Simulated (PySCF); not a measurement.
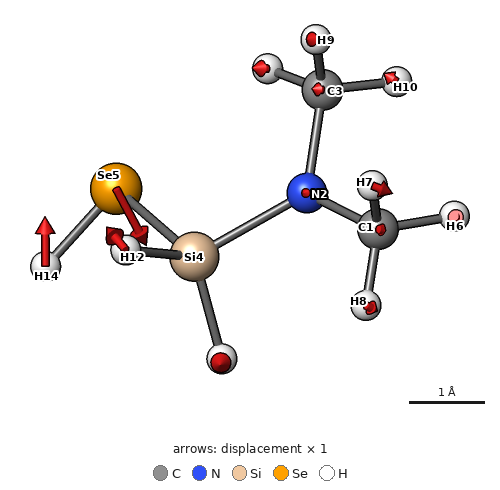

A relaxation of C2H9NSeSi. The starting structure is drawn; red arrows show the displacements, at their true length. The two geometries are superimposed by the best rigid fit.

The picture is a ball-and-stick view, seen at a tilt.

The start comes from GFN2-xTB. Its atoms were then displaced at random by about 0.01 Å.

Method: PBE0-D3(BJ)/def2-SVP geometry optimisation, gas phase in PySCF 2.14.0, density-fitted response routines. 

Atoms of which element are displaced furthest, and by how much?

Answer. Selenium: up to 0.96 Å, against 0.69 Å for hydrogen.

What did the optimiser do to the structure, and how much energy did it gain?

Answer. The atom that moves furthest after the best rigid fit is the Se atom (0.96 Å). By element the largest moves are Se 0.96 Å, H 0.69 Å, C 0.19 Å, N 0.10 Å, Si 0.05 Å. Some distances before and after: H–Se 1.410 → 1.470 Å, H–Si 1.440 → 1.491 Å, C–H 1.055 → 1.100 Å, H–Si 1.459 → 1.499 Å. Among the angles between lasting bonds that change: C–N–Si 118.7° → 122.8°, H–C–H 111.2° → 107.7°, N–Si–Se 106.6° → 109.8°. Among other motions, groups turn about Se–Si by about 65°, N–Si by about 30°. After 16 geometry steps the energy has fallen by 0.347 eV.

The PBE0-D3(BJ)/def2-SVP geometry optimisation behind this (14 atoms in its input) took 2.7 min of wall time on one thread of Arm Neoverse V1, with a peak memory of 0.59 GiB. The host was shared, so the time is rough.
